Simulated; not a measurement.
A series of calculations on SiH4SO2F2

**1. Relaxation**

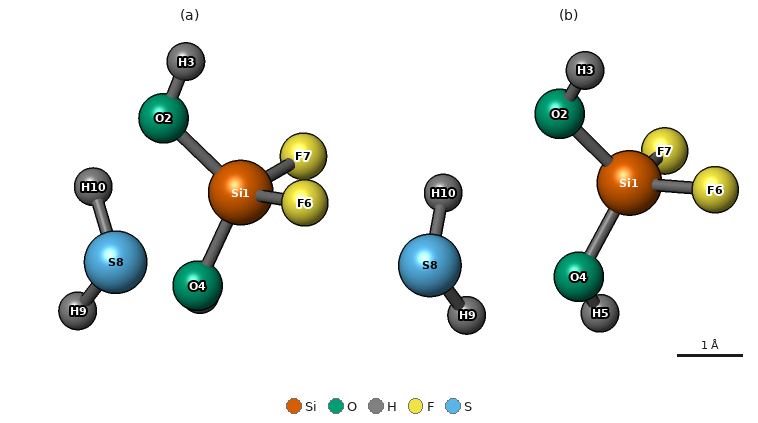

The structure of SiH4SO2F2 before (left) and after (right) a relaxation, at one scale.

Style: ball-and-stick. Shown from a free direction.

The run was meant to prepare an end point of a later path (reaction) calculation, from a guessed geometry; whether the relaxed structure still is that end point isn't judged here.

Computed with RKS revPBE/def2-SVP. (no spin polarisation; force threshold 0.03 eV/Å; at most 50 steps)

**Describe what moved and what it gained.**

S8 moves most after the best rigid fit: 1.01 Å. Largest moves by element: S 1.01 Å, F 0.77 Å, H 0.59 Å, O 0.32 Å, Si 0.32 Å. Near-neighbour distances that change, for instance: S8–H10 1.385 → 1.362 Å, Si1–O2 1.674 → 1.654 Å, Si1–F7 1.638 → 1.629 Å, Si1–F6 1.620 → 1.629 Å. Bond angles that change, for instance: O2–Si1–F7 107.6° → 112.3°, O2–Si1–O4 110.8° → 107.4°, O2–Si1–F6 112.1° → 109.8°. Among other motions, groups turn about Si1–O4 by about 50°, Si1–O2 by about 30°. After 14 accepted moves (15 points after the start) the energy has fallen by 4.16 kcal/mol. The largest force component goes from 0.46 to 0.014 eV/Å. The line search rejected the trial step at point 7 of the run, counted from 0.

Limits of the set-up: the start holds two separate molecules, 2.2 Å apart at their closest, whose relative position is a soft coordinate and is computed without a dispersion correction.

**2. Relaxation**

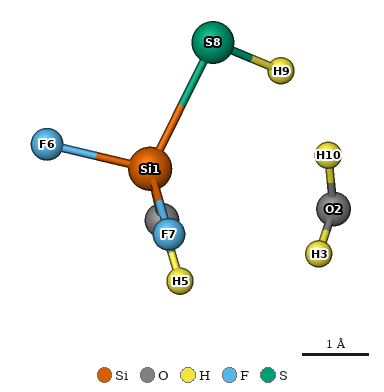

SiH4SO2F2, before the relaxation. A ball-and-stick model, seen from a free direction.

The run was meant to prepare an end point of a later path (reaction) calculation, from a guessed geometry; whether the relaxed structure still is that end point isn't judged here.

Computed with RKS revPBE/def2-SVP.

Input
```yaml
crystal:
  periodic: [false, false, false]
  atoms:
    - { symbol: Si, position_ang: [0.323441, 0.608097, -0.35522] }
    - { symbol: O, position_ang: [0.597059, -0.337414, 2.358184] }
    - { symbol: H, position_ang: [-0.220005, -0.863193, 2.258614] }
    - { symbol: O, position_ang: [1.576495, -0.426736, -0.651165] }
    - { symbol: H, position_ang: [1.396226, -1.361514, -0.455073] }
    - { symbol: F, position_ang: [-0.203743, 1.233035, -1.768445] }
    - { symbol: F, position_ang: [-1.009451, -0.196227, 0.175461] }
    - { symbol: S, position_ang: [0.912507, 2.358751, 0.752382] }
    - { symbol: H, position_ang: [1.816412, 1.661714, 1.495986] }
    - { symbol: H, position_ang: [0.22196, 0.566187, 2.506675] }
basis:
  gaussian: { orbitals: def2-SVP }
hamiltonian:
  xc: revpbe
relax:
  f_tol: 0.03
  max_steps: 50
output:
  orbitals: {}
```

Launched with:
```bash
dft run input.yaml --threads 4 --pin off --max-ram 5120MiB --backend cpu --events-out ev --progress --plain --runs-dir out
```

**Predict the outcome.**

H5 moves most after the best rigid fit: 1.19 Å. Largest moves by element: H 1.19 Å, F 0.95 Å, O 0.66 Å, S 0.47 Å, Si 0.27 Å. Some distances before and after: O4–H5 0.972 → 1.000 Å, Si1–F7 1.645 → 1.632 Å, Si1–O4 1.652 → 1.641 Å, Si1–S8 2.154 → 2.163 Å. Among the angles between lasting bonds that change: F7–Si1–S8 117.0° → 103.0°, F6–Si1–S8 102.8° → 111.6°, F6–Si1–F7 101.8° → 107.1°. Among other motions, groups turn about Si1–S8 by about 85°, Si1–O4 by about 80°. Over 30 accepted moves (34 points after the start) the energy falls by 38.1 kJ/mol. The largest force component goes from 0.47 to 0.021 eV/Å. The line search rejected the trial steps at points 5, 16, 25, 26 of the run, counted from 0. The forces were under the threshold at step 27 (counted from 0), but the run went on from there.

Step by step:

| step | E − E(0), kJ/mol | largest force component, eV/Å | note |
| --- | --- | --- | --- |
| 0 | 0.00 | 0.4704 |  |
| 1 | -5.54 | 0.4492 |  |
| 2 | -6.95 | 0.5988 |  |
| 3 | -6.99 | 0.3748 |  |
| 4 | -8.38 | 0.3210 |  |
| 5 | -7.18 | 0.9369 | rejected |
| 6 | -9.20 | 0.2384 |  |
| 7 | -10.49 | 0.4937 |  |
| 8 | -12.09 | 0.8200 |  |
| 9 | -15.58 | 0.9005 |  |
| 10 | -21.31 | 0.7043 |  |
| 11 | -23.49 | 0.9012 |  |
| 13 | -31.91 | 0.4284 |  |
| 14 | -32.98 | 0.6401 |  |
| 15 | -34.74 | 0.3197 |  |
| 16 | -34.12 | 0.6869 | rejected |
| 18 | -36.32 | 0.0799 |  |
| 19 | -36.48 | 0.3022 |  |
| 20 | -36.82 | 0.1224 |  |
| 21 | -37.01 | 0.0510 |  |
| 23 | -37.46 | 0.0969 |  |
| 24 | -37.63 | 0.0813 |  |
| 25 | -37.59 | 0.3277 | rejected |
| 26 | -37.61 | 0.1402 | rejected |
| 28 | -37.82 | 0.1891 |  |
| 29 | -37.92 | 0.0402 |  |
| 30 | -37.95 | 0.0342 |  |
| 31 | -38.00 | 0.0391 |  |
| 33 | -38.05 | 0.0520 |  |
| 34 | -38.06 | 0.0212 |  |

The structure at the end:

```xyz
10

Si    0.1852    0.7222   -0.5523
O     0.8626   -0.9387    2.3587
H    -0.0319   -1.2860    2.5416
O     1.1295   -0.6030   -0.3418
H     1.1413   -0.8994    0.6130
F     0.4518    1.2800   -2.0549
F    -1.4116    0.4046   -0.4340
S     0.4865    2.2640    0.9348
H     1.8379    2.2717    0.7497
H     0.7597    0.0273    2.5026
```

The end point in the same view:

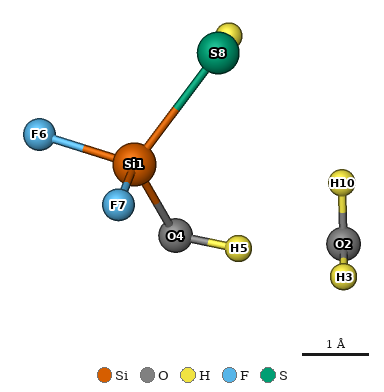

**3. Path**

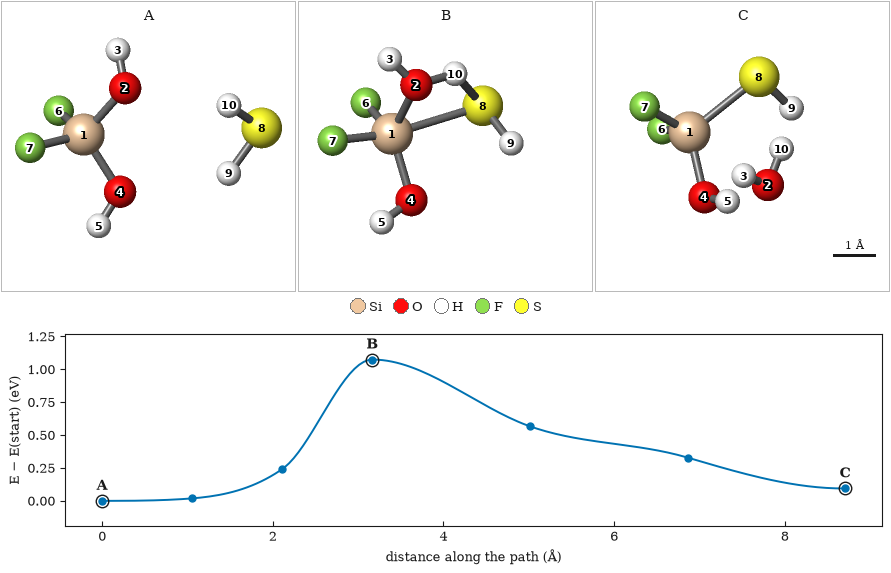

NEB run on SiH4SO2F2, made up at the start of SiH₂O₂F₂ and H$_{2}$S. Images are numbered from 0 (start) to 6 (end). Frames A to C are images 0, 3, 6. The picture is a ball-and-stick view, seen at a tilt.

Theory: RKS revPBE/def2-SVP. Run with 5 movable images; climbing image; force threshold 0.03 eV/Å; iteration limit 60; starting path through a guess of the saddle point.

**Describe the mechanism and the energy profile.**

The energy climbs by 1.07 eV to image 3 and then falls by 0.98 eV, so the end point sits at +0.09 eV. Breaking: S8–H10 (1.36 → 1.72 at the top → 2.75 Å), Si1–O2 (1.65 → 1.84 at the top → 3.42 Å). Forming: O2–H10 (2.63 → 1.17 at the top → 0.98 Å), Si1–S8 (4.41 → 2.42 at the top → 2.16 Å). The band converged in 23 iterations. The largest component of the band force went from 24 to 0.017 eV/Å. The climbing image converged on the top of the path. Its vibrational analysis gives one imaginary mode (699i cm⁻¹), as a transition state must have.

Limits of the set-up: the start holds two separate molecules, 2.6 Å apart at their closest, whose relative position is a soft coordinate and is computed without a dispersion correction.

Wall-clock times: revPBE/def2-SVP relaxation (2 runs, 10 atoms), 17 to 32 s each; revPBE/def2-SVP vibrational analysis, 32 s; revPBE/def2-SVP path search (10 atoms), 98 s. They ran on 4 threads of AMD EPYC 7R13 (Zen 3). This isn't a like-for-like benchmark. The hosts were shared, so the times are rough. The program was a development build.
